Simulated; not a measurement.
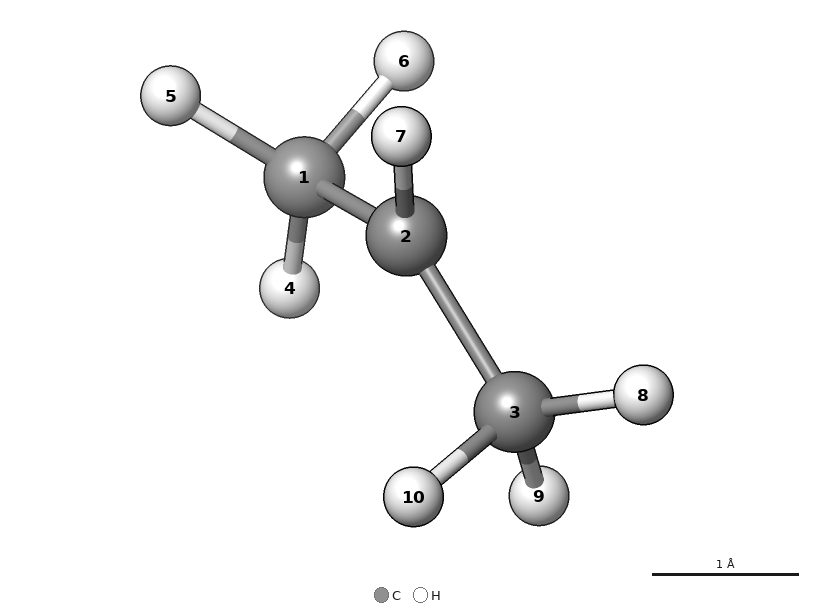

Charge +1, singlet. Computed geometry: PBE0-D4/def2-TZVP optimisation. No frequency run is at hand to confirm it as a minimum.

Which atoms are bonded, and how long are the bonds?

```csv
bond,length (Å)
C1–C2,1.428
C1–H4,1.088
C1–H5,1.095
C1–H6,1.119
C2–C3,1.428
C2–H7,1.093
C3–H8,1.095
C3–H9,1.088
C3–H10,1.119
```

Time and hardware: the PBE0-D4/def2-TZVP run behind this (10 atoms in its input) needed 15 s of wall time on 2 threads of Arm Neoverse V2. The host was shared, so the time is rough. The program was a development build.
